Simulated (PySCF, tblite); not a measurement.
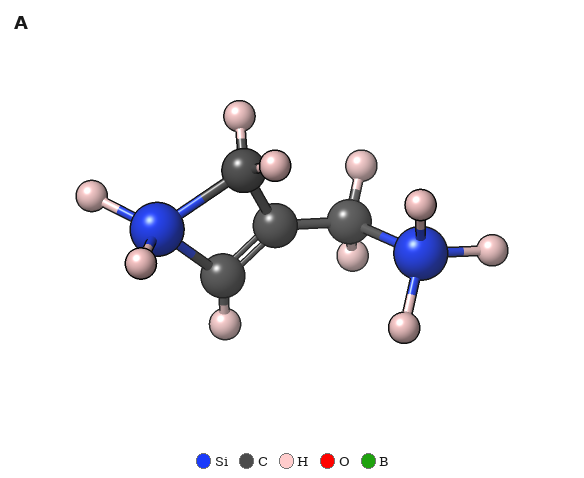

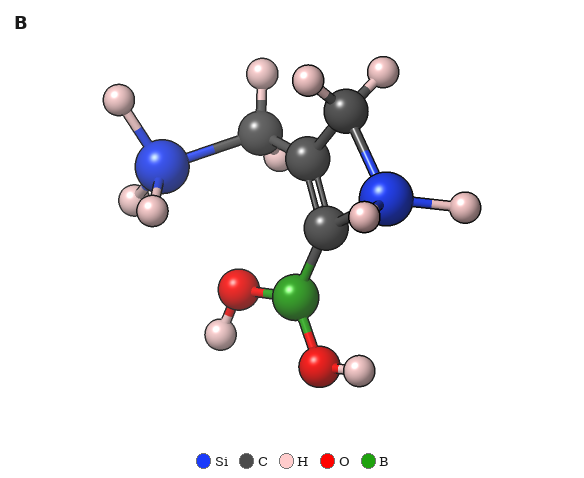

Two related species, optimised with GFN2-xTB; properties computed with PySCF 2.14.0. Both: charge 0, singlet.

**What are A and B?**

A is C4H10Si2 ([SiH3]CC1=C[SiH2]C1), B is C4H11BO2Si2 (OB(O)C1=C(C[SiH3])C[SiH2]1).

Compare them. With PBE0/pcSseg-1: dipole moment (D), HOMO–LUMO gap (eV), HOMO energy (Kohn–Sham orbital) (eV).

```
                            quantity      A      B
                   dipole moment (D)   0.69   1.24
                  HOMO–LUMO gap (eV)   7.04   6.32
HOMO energy (Kohn–Sham orbital) (eV)  −7.04  −7.03
```

Each is one conformer, and GFN2-xTB frequency runs at these geometries show minima.

The geometry is semi-empirical. Around B, Si such bond lengths and angles can be off by a tenth of an ångström or more and by several degrees, and values that hang on the shape move with them.
